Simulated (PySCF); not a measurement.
## Electronic structure of C$_{5}$H$_{9}$ClSi$_{2}$ (SMILES CC#C[SiH2]/C(Cl)=C\[SiH3]) in real space

Input

```
{"job": {"kind": "nmr", "xc": "PBE0", "basis": "pcSseg-1"}, "charge": 0, "multiplicity": 1}
C      2.444182     1.931520    -0.331417
C      1.791815     0.641529    -0.423792
C      1.214641    -0.430498    -0.492851
Si     0.315632    -2.011128    -0.607206
C     -1.461660    -1.822177    -0.001502
Cl    -2.284334    -3.369586    -0.172475
C     -2.131304    -0.772704     0.494002
Si    -1.542178     0.988977     0.803894
H      3.312739     1.984605    -1.005960
H      2.794999     2.123707     0.694406
H      1.746366     2.736948    -0.610806
H      0.262177    -2.477878    -2.021617
H      0.976023    -3.052718     0.229938
H     -3.180367    -0.955521     0.766015
H     -1.154423     1.695663    -0.452736
H     -0.421312     1.056298     1.786498
H     -2.716896     1.703798     1.391479
```

Run with:

```sh
OMP_NUM_THREADS=1 python probes_run.py task.json out
```

Geometry: PBE0-D3(BJ)/def2-SVP.

Computed with PBE0/pcSseg-1, SCF density, gas phase, non-relativistic (PySCF).

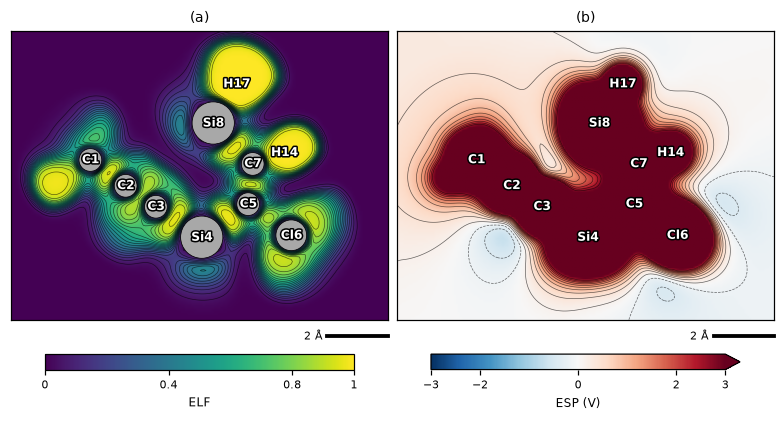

Figure 1. (a) electron localisation function; (b) molecular electrostatic potential on the plane of atoms Cl6, C5 and C7. Grey discs cover the atomic cores in the ELF map.

### Describe what can be read from this map.

Atoms in the plane: C, Si, Cl and H. C–C (1.22 Å): the ELF peaks at about 0.85 between the atoms; a multiple bond. C–Cl (1.76 Å): the ELF peaks at about 0.90 between the atoms, as expected for localised, covalent bonding. C–Si (1.82 Å): the ELF peaks at about 0.95 between the atoms, as expected for a covalent bond. C–H (1.10 Å): the ELF climbs to about 1 towards the hydrogen, as it does in any bond to H; a covalent bond by its length. C–C (1.34 Å): the ELF peaks at about 0.90 between the atoms (a short, multiple covalent bond). The ELF also peaks beside Cl6, away from the bonds: lone-pair regions. In this plane, outside the dense part of the molecule, the potential is most negative (−0.7 V) near C3.

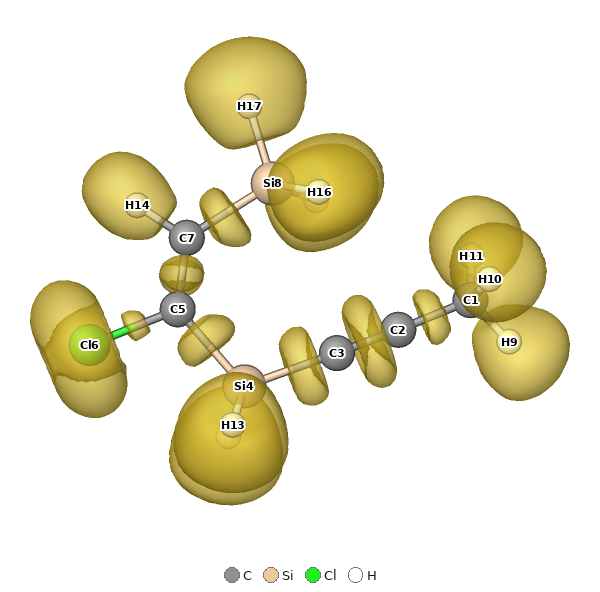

Figure 2. Isosurface of the electron localisation function at 0.8 (yellow), seen across its widest extent. Only the valence region is drawn (cores and ρ < 0.01 e/Å³ removed).

### Identify the bonds, lone pairs and shells in this picture.

The ELF exceeds this value in three regions between bonded C–C atoms (shared pairs), one region between bonded C–Cl atoms (shared pairs), three regions between bonded C–Si atoms (shared pairs), nine regions around hydrogen nuclei and one ring or bowl of non-bonding electrons around Cl.

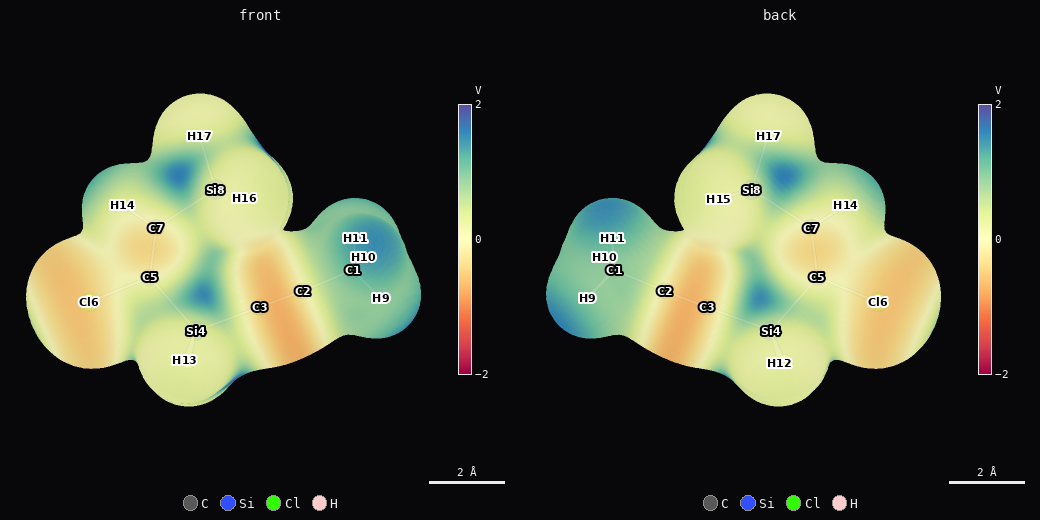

Figure 3. The molecular electrostatic potential painted on the density surface at 0.004 e/bohr³, seen from the front and from behind; red is negative and blue positive.

### Which sites attract a positive test charge, and which a negative one?

A positive charge is drawn to the negative regions and a negative charge to the positive ones. The most negative region (about −0.7 V, or −16 kcal/mol for a unit charge) lies over C2 and C3, the most positive (about +1.7 V, or +39 kcal/mol for a unit charge) over Si4 and Si8. Cl6 shows a σ-hole: about +0.7 V, or +16 kcal/mol for a unit charge at the tip opposite its bond, against about −0.5 V, or −12 kcal/mol for a unit charge on its flanks.

### How polar is the molecule by this calculation?

Its dipole moment is 3.03 D.

Time and hardware: the PBE0/pcSseg-1 NMR shielding run behind this (17 atoms in its input) needed 39 s on one thread of Arm Neoverse V2, with a peak memory of 1 GiB. The host was shared, so the time is rough.
